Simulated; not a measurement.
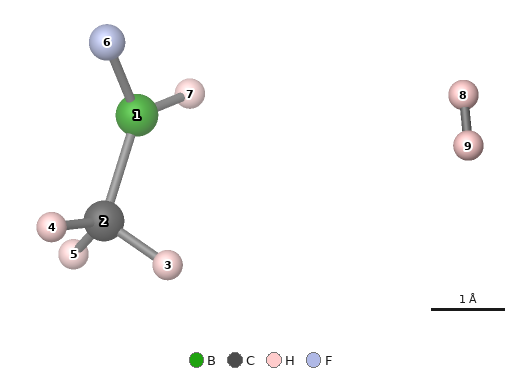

The structure as given in the input (ball-and-stick view, seen at a tilt; atoms are numbered from 1 in the order of the input).

CH6BF: nudged elastic band

CH6BF, computed with RKS B3LYP/def2-TZVP.

One setting was made poor on purpose. It belongs to a series of runs on one base structure; here: band between the two ends. Figures and captions count atoms from 1; the log counts them from 0 in places.

The program's output:
```
Engine: dft, aarch64-unknown-linux-gnu
Functional definition: B3LYP
  parameter a0 = 0.2
  parameter ax = 0.72
  parameter ac = 0.81
  exchange = (1 - a0 - ax)*slater_x + ax*b88_x + a0*exact_x
  correlation = (1 - ac)*vwn_rpa_c + ac*lyp_c
769 factors; their error is unknown
mean field evaluation 1: about -4524.6757 eV, gradient 5.7e1 eV
mean field evaluation 2: about -4522.3041 eV, gradient 6.4e1 eV
mean field evaluation 4: about -4531.2095 eV, gradient 4.4e0 eV
mean field evaluation 8: about -4531.2383 eV, gradient 6.8e-2 eV
mean field evaluation 16: about -4531.2353 eV, gradient 5.2e-6 eV
mean field -4531.23529686 eV, -166.5198257782 hartree, gradient 5.3e-6 eV, S^2 0.000000; 0 other end points of the search recorded, 0 dependent functions left out
the calculation of the forces begins
reference -4531.23560529 eV, -166.5198371125 hartree; 13, 13 occupied and 116, 116 virtual orbitals, 769 factors
769 factors; their error is unknown
mean field -4531.39032492 eV, -166.5255229541 hartree, gradient 5.6e-5 eV, S^2 0.000000; 0 other end points of the search recorded, 0 dependent functions left out
[... from here on the field's lines of each further geometry are left out, up to the last ...]
NEB iter   1: max|band force component| = 7.167e0 eV/Å  barrier→ = 3.5622 eV  barrier← = 3.7172 eV  Δτ_max = 0.1965 Å  (76 SCF iters)
NEB iter   2: max|band force component| = 6.599e0 eV/Å  barrier→ = 2.0507 eV  barrier← = 2.2057 eV  Δτ_max = 0.1952 Å  (35 SCF iters)
NEB iter   3: max|band force component| = 6.921e0 eV/Å  barrier→ = 1.5897 eV  barrier← = 1.7448 eV  Δτ_max = 0.1991 Å  (34 SCF iters)
NEB iter   4: max|band force component| = 4.899e0 eV/Å  barrier→ = 1.2804 eV  barrier← = 1.4354 eV  Δτ_max = 0.1997 Å  (29 SCF iters)
NEB iter   5: max|band force component| = 3.755e0 eV/Å  barrier→ = 1.1087 eV  barrier← = 1.2637 eV  Δτ_max = 0.2000 Å  (28 SCF iters)
NEB iter   6: max|band force component| = 3.011e0 eV/Å  barrier→ = 0.6746 eV  barrier← = 0.8296 eV  Δτ_max = 0.2000 Å  (28 SCF iters)
NEB iter   7: max|band force component| = 1.691e0 eV/Å  barrier→ = 0.3268 eV  barrier← = 0.4818 eV  Δτ_max = 0.1683 Å  (35 SCF iters)
NEB iter   8: max|band force component| = 1.078e0 eV/Å  barrier→ = 0.1585 eV  barrier← = 0.3135 eV  Δτ_max = 0.0544 Å  (28 SCF iters)
NEB iter   9: max|band force component| = 6.862e-1 eV/Å  barrier→ = 0.0944 eV  barrier← = 0.2494 eV  Δτ_max = 0.0491 Å  (28 SCF iters)
NEB iter  10: max|band force component| = 3.449e-1 eV/Å  barrier→ = 0.0531 eV  barrier← = 0.2081 eV  CI = image 1  Δτ_max = 0.2000 Å  (30 SCF iters)
NEB iter  11: max|band force component| = 1.467e-1 eV/Å  barrier→ = 0.0697 eV  barrier← = 0.2247 eV  CI = image 1  Δτ_max = 0.2000 Å  (28 SCF iters)
NEB iter  12: max|band force component| = 5.553e-1 eV/Å  barrier→ = 0.1657 eV  barrier← = 0.3207 eV  CI = image 1  Δτ_max = 0.1000 Å  (28 SCF iters)
NEB iter  13: max|band force component| = 4.426e-1 eV/Å  barrier→ = 0.1958 eV  barrier← = 0.3508 eV  CI = image 1  Δτ_max = 0.1994 Å  (29 SCF iters)
NEB iter  14: max|band force component| = 4.128e-1 eV/Å  barrier→ = 0.2837 eV  barrier← = 0.4387 eV  CI = image 1  Δτ_max = 0.1996 Å  (28 SCF iters)
NEB iter  15: max|band force component| = 8.716e-1 eV/Å  barrier→ = 0.4877 eV  barrier← = 0.6428 eV  CI = image 1  Δτ_max = 0.0976 Å  (28 SCF iters)
NEB iter  16: max|band force component| = 8.718e-1 eV/Å  barrier→ = 0.5767 eV  barrier← = 0.7317 eV  CI = image 1  Δτ_max = 0.1890 Å  (28 SCF iters)
NEB iter  17: max|band force component| = 1.588e0 eV/Å  barrier→ = 0.7514 eV  barrier← = 0.9064 eV  CI = image 1  Δτ_max = 0.1976 Å  (28 SCF iters)
NEB iter  18: max|band force component| = 1.846e0 eV/Å  barrier→ = 1.2505 eV  barrier← = 1.4055 eV  CI = image 1  Δτ_max = 0.1951 Å  (35 SCF iters)
NEB iter  19: max|band force component| = 2.211e0 eV/Å  barrier→ = 1.4643 eV  barrier← = 1.6194 eV  CI = image 1  Δτ_max = 0.1864 Å  (34 SCF iters)
NEB iter  20: max|band force component| = 2.120e0 eV/Å  barrier→ = 1.2417 eV  barrier← = 1.3968 eV  CI = image 1  Δτ_max = 0.1001 Å  (29 SCF iters)
NEB iter  21: max|band force component| = 1.829e0 eV/Å  barrier→ = 1.1696 eV  barrier← = 1.3247 eV  CI = image 1  Δτ_max = 0.1981 Å  (29 SCF iters)
NEB iter  22: max|band force component| = 1.449e0 eV/Å  barrier→ = 1.1878 eV  barrier← = 1.3428 eV  CI = image 1  Δτ_max = 0.1987 Å  (28 SCF iters)
NEB iter  23: max|band force component| = 1.961e0 eV/Å  barrier→ = 1.1077 eV  barrier← = 1.2627 eV  CI = image 1  Δτ_max = 0.1931 Å  (28 SCF iters)
NEB iter  24: max|band force component| = 2.074e0 eV/Å  barrier→ = 0.9364 eV  barrier← = 1.0914 eV  CI = image 1  Δτ_max = 0.1914 Å  (34 SCF iters)
NEB iter  25: max|band force component| = 2.698e0 eV/Å  barrier→ = 1.2963 eV  barrier← = 1.4513 eV  CI = image 1  Δτ_max = 0.1995 Å  (28 SCF iters)
NEB iter  26: max|band force component| = 2.612e0 eV/Å  barrier→ = 1.3376 eV  barrier← = 1.4926 eV  CI = image 1  Δτ_max = 0.1998 Å  (28 SCF iters)
NEB iter  27: max|band force component| = 3.252e0 eV/Å  barrier→ = 1.6181 eV  barrier← = 1.7731 eV  CI = image 1  Δτ_max = 0.1990 Å  (28 SCF iters)
NEB iter  28: max|band force component| = 4.492e0 eV/Å  barrier→ = 2.0099 eV  barrier← = 2.1649 eV  CI = image 1  Δτ_max = 0.1999 Å  (28 SCF iters)
NEB iter  29: max|band force component| = 4.626e0 eV/Å  barrier→ = 1.9058 eV  barrier← = 2.0608 eV  CI = image 1  Δτ_max = 0.2000 Å  (29 SCF iters)
NEB iter  30: max|band force component| = 4.590e0 eV/Å  barrier→ = 1.6860 eV  barrier← = 1.8410 eV  CI = image 1  Δτ_max = 0.1984 Å  (28 SCF iters)
NEB iter  31: max|band force component| = 4.813e0 eV/Å  barrier→ = 1.8302 eV  barrier← = 1.9853 eV  CI = image 1  Δτ_max = 0.2000 Å  (28 SCF iters)
NEB iter  32: max|band force component| = 4.304e0 eV/Å  barrier→ = 1.3562 eV  barrier← = 1.5112 eV  CI = image 1  Δτ_max = 0.1971 Å  (30 SCF iters)
NEB iter  33: max|band force component| = 2.963e0 eV/Å  barrier→ = 0.7432 eV  barrier← = 0.8982 eV  CI = image 1  Δτ_max = 0.1972 Å  (29 SCF iters)
NEB iter  34: max|band force component| = 2.410e0 eV/Å  barrier→ = 0.4913 eV  barrier← = 0.6463 eV  CI = image 1  Δτ_max = 0.1939 Å  (29 SCF iters)
NEB iter  35: max|band force component| = 1.577e0 eV/Å  barrier→ = 0.3850 eV  barrier← = 0.5400 eV  CI = image 1  Δτ_max = 0.1999 Å  (28 SCF iters)
NEB iter  36: max|band force component| = 1.542e0 eV/Å  barrier→ = 0.3764 eV  barrier← = 0.5314 eV  CI = image 1  Δτ_max = 0.1995 Å  (28 SCF iters)
NEB iter  37: max|band force component| = 1.611e0 eV/Å  barrier→ = 0.3557 eV  barrier← = 0.5108 eV  CI = image 1  Δτ_max = 0.1999 Å  (27 SCF iters)
NEB iter  38: max|band force component| = 1.383e0 eV/Å  barrier→ = 0.2726 eV  barrier← = 0.4276 eV  CI = image 1  Δτ_max = 0.1994 Å  (29 SCF iters)
NEB iter  39: max|band force component| = 5.833e-1 eV/Å  barrier→ = 0.0638 eV  barrier← = 0.2188 eV  CI = image 1  Δτ_max = 0.2000 Å  (28 SCF iters)
NEB iter  40: max|band force component| = 5.736e-1 eV/Å  barrier→ = 0.0351 eV  barrier← = 0.1901 eV  CI = image 1  Δτ_max = 0.2000 Å  (28 SCF iters)
NEB iter  41: max|band force component| = 6.708e-1 eV/Å  barrier→ = 0.0307 eV  barrier← = 0.1857 eV  CI = image 1  Δτ_max = 0.0998 Å  (29 SCF iters)
NEB iter  42: max|band force component| = 6.350e-1 eV/Å  barrier→ = 0.0309 eV  barrier← = 0.1860 eV  CI = image 1  Δτ_max = 0.1009 Å  (29 SCF iters)
NEB iter  43: max|band force component| = 4.413e-1 eV/Å  barrier→ = 0.0192 eV  barrier← = 0.1742 eV  CI = image 1  Δτ_max = 0.1999 Å  (28 SCF iters)
NEB iter  44: max|band force component| = 6.399e-1 eV/Å  barrier→ = 0.0230 eV  barrier← = 0.1780 eV  CI = image 1  Δτ_max = 0.0999 Å  (28 SCF iters)
NEB iter  45: max|band force component| = 2.608e-1 eV/Å  barrier→ = 0.0094 eV  barrier← = 0.1645 eV  CI = image 1  Δτ_max = 0.0937 Å  (28 SCF iters)
NEB iter  46: max|band force component| = 1.634e-1 eV/Å  barrier→ = 0.0073 eV  barrier← = 0.1623 eV  CI = image 1  Δτ_max = 0.0672 Å  (29 SCF iters)
the calculation of the forces begins
reference -4531.23019922 eV, -166.5196384431 hartree; 13, 13 occupied and 116, 116 virtual orbitals, 769 factors
769 factors; their error is unknown
mean field evaluation 384: about -4531.2330 eV, gradient 6.9e-2 eV
mean field -4531.22992894 eV, -166.5196285106 hartree, gradient 5.9e-5 eV, S^2 0.000000; 1 other end points of the search recorded, 0 dependent functions left out
the calculation of the forces begins
reference -4531.23019922 eV, -166.5196384431 hartree; 13, 13 occupied and 116, 116 virtual orbitals, 769 factors
NEB iter  47: max|band force component| = 3.364e-2 eV/Å  barrier→ = 0.0054 eV  barrier← = 0.1604 eV  CI = image 1  Δτ_max = 0.0000 Å  (57 SCF iters)
```

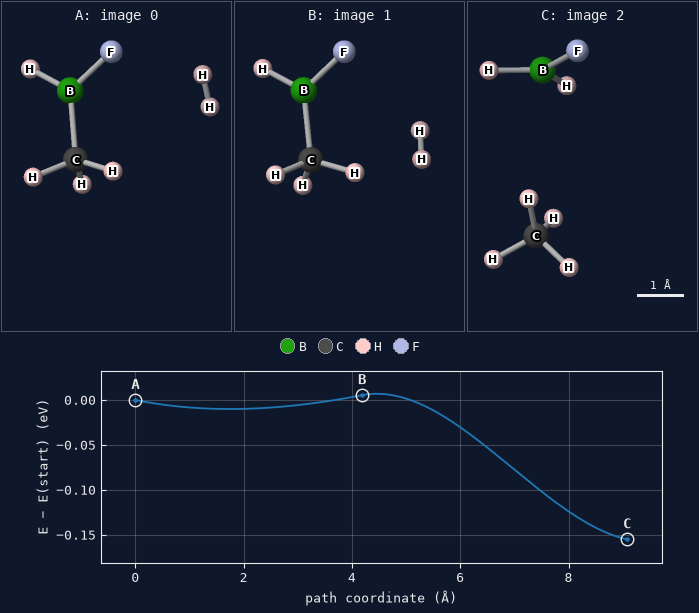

Images of the last band (counted from 0; ball-and-stick, seen at a tilt) above the energy along the path; the line is a cubic interpolation that uses the forces. The highest image is number 1, 0.005 eV above the start and 0.160 eV above the end (the climbing image); the end lies 0.155 eV below the start. The path is 9.08 Å long. The band converged in 47 iterations.

```
WARN: NEB: the barrier is in doubt: the path turns back at the climbing image. Check it with more images (neb.images), a lower neb.f_tol or relaxed end points
Total energy: -4531.23019922 eV, -166.5196384431 hartree
Atom 0 at    -0.634785     0.537073     0.368784 Å, force     0.030527    -0.030722     0.006670 eV/Å
Atom 1 at    -0.220279     0.382822     1.861155 Å, force     0.002237    -0.019051    -0.029340 eV/Å
Atom 2 at    -0.738751     1.147290     2.453377 Å, force    -0.000062     0.002812     0.004450 eV/Å
Atom 3 at    -0.559148    -0.577109     2.263137 Å, force     0.017043     0.025586     0.000266 eV/Å
Atom 4 at     0.852469     0.491008     2.028790 Å, force    -0.014867     0.005162     0.018739 eV/Å
Atom 5 at     0.235757     0.998746    -0.527745 Å, force    -0.026963    -0.001284     0.015454 eV/Å
Atom 6 at    -1.724068     0.267776    -0.046982 Å, force    -0.010339     0.023413    -0.014085 eV/Å
Atom 7 at     1.167808    -3.017066     0.203969 Å, force     0.005917     0.002689     0.014860 eV/Å
Atom 8 at     1.383296    -2.802542     0.883414 Å, force    -0.003492    -0.008604    -0.017013 eV/Å
Dipole moment:    -0.084969    -0.071758     0.248277 e Å
this run last wrote the band of iteration 47 to [file]
```

The last band as extended XYZ (Å, eV, eV/Å):
```
9
Properties=species:S:1:pos:R:3:forces:R:3 image=0 energy=-4531.23530
B     0.2250    0.8738    0.4402    0.0022   0.0078  -0.0016
C     0.2422    0.9852    1.9918   -0.0027  -0.0079   0.0109
H    -0.4165    0.2169    2.4153    0.0049   0.0090  -0.0013
H     1.2336    0.8726    2.4329   -0.0073   0.0011  -0.0033
H    -0.1875    1.9401    2.3126    0.0045  -0.0066  -0.0043
F     1.3354    0.5680   -0.2282   -0.0004   0.0002   0.0002
H    -0.7559    1.0423   -0.2250   -0.0012  -0.0032  -0.0007
H    -0.8965   -4.4247   -0.1760   -0.0025  -0.0050   0.0172
H    -1.0173   -4.6462    0.5243    0.0024   0.0047  -0.0172
9
Properties=species:S:1:pos:R:3:forces:R:3 image=1 energy=-4531.22993
B    -0.6348    0.5371    0.3688    0.0305  -0.0307   0.0067
C    -0.2203    0.3828    1.8612    0.0022  -0.0191  -0.0293
H    -0.7388    1.1473    2.4534   -0.0001   0.0028   0.0044
H    -0.5591   -0.5771    2.2631    0.0170   0.0256   0.0003
H     0.8525    0.4910    2.0288   -0.0149   0.0052   0.0187
F     0.2358    0.9987   -0.5277   -0.0270  -0.0013   0.0155
H    -1.7241    0.2678   -0.0470   -0.0103   0.0234  -0.0141
H     1.1678   -3.0171    0.2040    0.0059   0.0027   0.0149
H     1.3833   -2.8025    0.8834   -0.0035  -0.0086  -0.0170
9
Properties=species:S:1:pos:R:3:forces:R:3 image=2 energy=-4531.39033
B    -0.1376   -0.5610   -1.0248    0.0212  -0.0249   0.0074
C     0.0239   -0.0814    2.7266    0.0041   0.0159   0.0035
H    -0.9068    0.1862    3.2260    0.0121  -0.0076  -0.0118
H     0.8205   -0.1702    3.4645   -0.0093  -0.0014  -0.0106
H     0.2852    0.6956    2.0078   -0.0050  -0.0177   0.0150
F     1.0472   -0.0573   -1.3257   -0.0107   0.0057  -0.0013
H    -1.0659    0.1871   -0.9818    0.0016  -0.0087  -0.0033
H    -0.2040   -1.7354   -0.8194   -0.0133   0.0272  -0.0061
H    -0.1002   -1.0355    2.2146   -0.0008   0.0116   0.0073
```

This output came from the following input.

Input:
```yaml
crystal:
  periodic: [false, false, false]
  atoms:
    - { symbol: B, position_ang: [0.225007, 0.873759, 0.440192] }
    - { symbol: C, position_ang: [0.242187, 0.985205, 1.991833] }
    - { symbol: H, position_ang: [-0.416535, 0.216936, 2.415256] }
    - { symbol: H, position_ang: [1.233589, 0.872579, 2.432852] }
    - { symbol: H, position_ang: [-0.187521, 1.940059, 2.312614] }
    - { symbol: F, position_ang: [1.335355, 0.568043, -0.228179] }
    - { symbol: H, position_ang: [-0.755887, 1.042302, -0.224962] }
    - { symbol: H, position_ang: [-0.89655, -4.42466, -0.176037] }
    - { symbol: H, position_ang: [-1.017346, -4.646225, 0.52433] }
basis:
  gaussian: { orbitals: def2-TZVP }
hamiltonian:
  xc: b3lyp
neb:
  order_check: false
  images: 1
  f_tol: 0.05
  max_iterations: 60
  climbing: true
  final_atoms:
    - { symbol: B, position_ang: [-0.13760989, -0.56096286, -1.02483717] }
    - { symbol: C, position_ang: [0.02391247, -0.08135928, 2.72664685] }
    - { symbol: H, position_ang: [-0.90679962, 0.18615973, 3.22604163] }
    - { symbol: H, position_ang: [0.82053279, -0.17016892, 3.46454251] }
    - { symbol: H, position_ang: [0.28515319, 0.69555183, 2.00781342] }
    - { symbol: F, position_ang: [1.04721041, -0.05733986, -1.32569132] }
    - { symbol: H, position_ang: [-1.065946, 0.18705266, -0.9818122] }
    - { symbol: H, position_ang: [-0.20397025, -1.73538519, -0.81942906] }
    - { symbol: H, position_ang: [-0.1001841, -1.03555011, 2.21462433] }
  initial_path:
    images:
      - { positions_ang: [[0.225007, 0.873759, 0.440192], [0.242187, 0.985205, 1.991833], [-0.416535, 0.216936, 2.415256], [1.233589, 0.872579, 2.432852], [-0.187521, 1.940059, 2.312614], [1.335355, 0.568043, -0.228179], [-0.755887, 1.042302, -0.224962], [-0.89655, -4.42466, -0.176037], [-1.017346, -4.646225, 0.52433]] }
      - { positions_ang: [[0.00050236, -0.00135673, -0.0003542], [-0.01794186, 0.00247877, 1.9495548], [-1.01022647, -0.33890819, 2.31135757], [0.76922175, -0.68209473, 2.32886445], [0.17666595, 1.03062545, 2.31989051], [1.14916828, 0.03518052, -0.64959162], [-1.02375972, -0.03663552, -0.60500108], [-0.14828141, -1.40707755, 0.47082545], [-0.13304987, -1.17421403, 1.3623531]] }
      - { positions_ang: [[-0.13760989, -0.56096286, -1.02483717], [0.02391247, -0.08135928, 2.72664685], [-0.90679962, 0.18615973, 3.22604163], [0.82053279, -0.17016892, 3.46454251], [0.28515319, 0.69555183, 2.00781342], [1.04721041, -0.05733986, -1.32569132], [-1.065946, 0.18705266, -0.9818122], [-0.20397025, -1.73538519, -0.81942906], [-0.1001841, -1.03555011, 2.21462433]] }
```

Command:
```bash
dft run input.yaml --threads 4 --pin off --max-ram 5120MiB --backend cpu --events-out ev --progress --plain --runs-dir out
```

Summary:

- outcome: converged
- highest image above the start: 0.005 eV
- highest image above the end: 0.160 eV
- hardware: 4 threads of Arm Neoverse V1, 24 GiB of memory available, shared host
- wall time: 44 s (CPU time 2.7 min)
- peak memory: 0.21 GiB

Remarks:

A deliberately poor setting: few images. Whether the highest image is a saddle point, and of what order, was not checked.
